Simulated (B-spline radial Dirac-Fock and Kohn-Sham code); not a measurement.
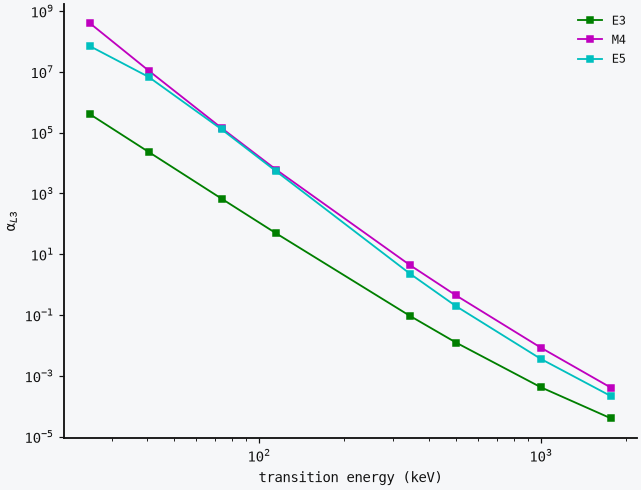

L3-subshell internal conversion coefficients against transition energy, at the marked points and joined by straight lines (also across edges). The figure is for curium (Z = 96). Computed with a B-spline radial atomic code: a Dirac–Hartree–Slater potential of the neutral atom, no hole, surface-current nucleus.

Above what energy does an E3 transition emit more photons than L3-subshell conversion electrons?

Answer. Between 115 and 343 keV, where α drops through 1.

How do the multipoles rank at 1000 keV?

Answer. M4 (0.00843), E5 (0.00359), E3 (4.20 × 10⁻⁴).
